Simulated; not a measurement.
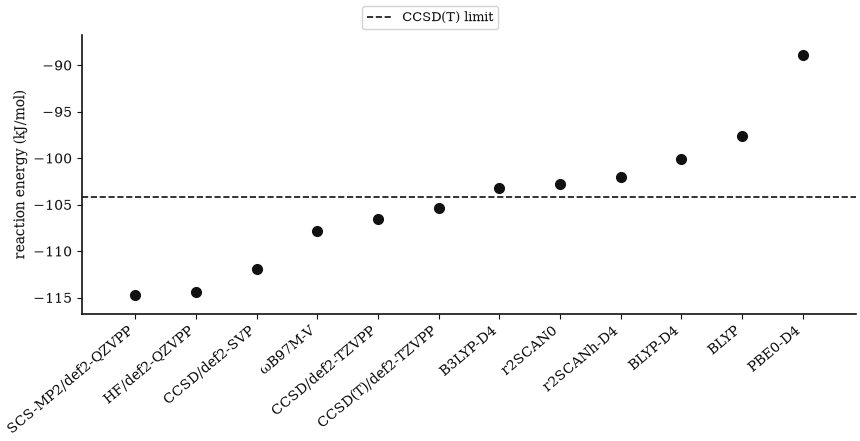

Electronic reaction energy of AlSiH₅O₂ ([OH][AlH][SiH2]O) + CH₅N (CN) → CH₆AlNO (C[NH][AlH][OH]) + SiH₄O (O[SiH3]) (SMILES in brackets) at several levels (functionals in def2-TZVPP unless a basis is named), isolated molecules at PBE0-D4 triple-zeta geometries, minima by their frequencies, no zero-point or thermal terms. The line is frozen-core CCSD(T) at the basis limit (MP2 extrapolated from triple and quadruple zeta, plus CCSD(T) less MP2 in a smaller set). No dispersion term is added to r2SCAN0 and BLYP. The distance of SCS-MP2/def2-QZVPP, CCSD/def2-SVP, CCSD/def2-TZVPP and CCSD(T)/def2-TZVPP to the limit includes basis error.

**What range do the values span, the line included?**

From −114.7 kJ/mol (SCS-MP2/def2-QZVPP) to −88.9 kJ/mol (PBE0-D4).

**Give the values.**

```
             level  kJ/mol  less CCSD(T) limit
SCS-MP2/def2-QZVPP  −114.7               −10.5
     HF/def2-QZVPP  −114.4               −10.2
     CCSD/def2-SVP  −111.9                −7.7
           ωB97M-V  −107.9                −3.6
   CCSD/def2-TZVPP  −106.6                −2.4
CCSD(T)/def2-TZVPP  −105.4                −1.2
          B3LYP-D4  −103.3                 1.0
           r2SCAN0  −102.8                 1.5
        r2SCANh-D4  −102.0                 2.2
           BLYP-D4  −100.1                 4.1
              BLYP   −97.6                 6.6
           PBE0-D4   −88.9                15.3
     CCSD(T) limit  −104.2                 0.0
```

Known limits of this run: one conformer of each flexible molecule.
